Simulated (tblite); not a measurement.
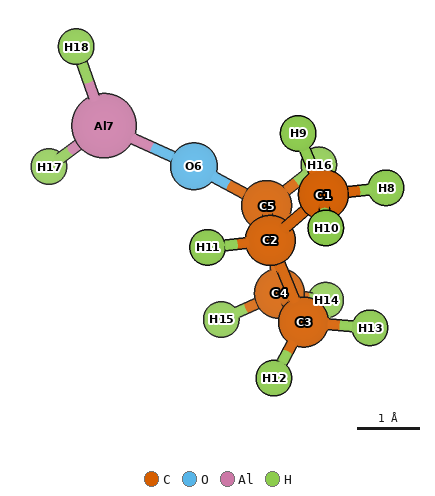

The structure (ball-and-stick view, seen at a tilt; atoms are numbered from 1 in the order of the input). Sticks mark near contacts.

## Relaxed scan of C5H11AlO

System: C5H11AlO, SMILES C[C@@H]1CC[C@H]1[O][AlH2].
Method: GFN2-xTB relaxed scan under a harmonic restraint, gas phase (tblite 0.8.0).

The input:
```
{"job": {"xc": "GFN2-xTB", "basis": "xTB", "coordinate": [["t", [1, 2, 3, 4], 1.0]], "kind": "drive"}, "charge": 0, "multiplicity": 1}
C     -1.917508     0.211989     1.095512
C     -0.885973     0.150066    -0.013489
C     -0.997895    -0.994291    -1.038757
C      0.507582    -1.258433    -0.889152
C      0.523249    -0.360000     0.361412
O      1.527058     0.596564     0.424782
Al     2.662891     1.779791     0.392918
H     -2.012156    -0.756228     1.582968
H     -1.623696     0.948034     1.840626
H     -2.889208     0.492915     0.694717
H     -0.799361     1.122353    -0.504879
H     -1.339889    -0.716940    -2.032837
H     -1.606583    -1.817314    -0.669405
H      0.814121    -2.291379    -0.741570
H      1.097224    -0.814596    -1.688555
H      0.518426    -0.936416     1.292645
H      3.776833     1.740240    -0.660606
H      2.607171     2.911670     1.426418
```

The first line tells a small driver script what to run in tblite; the rest is the geometry in Å.

Launched with:
```bash
OMP_NUM_THREADS=1 python <driver script> task.json out
```

Log:
```
point  coordinate     E/eV
  0      6.900     -585.61766
  1      0.300     -585.60619
  2     -6.000     -585.58682
  3    -12.600     -585.57473
```

Key numbers:

| quantity | value |
| --- | --- |
| outcome | converged |
| hardware | 1 CPU thread, shared host |
| wall time | 1.6 s |
| peak memory | 0.19 GiB |

Hardware used: one thread of Arm Neoverse N1. The machine was shared with other jobs.
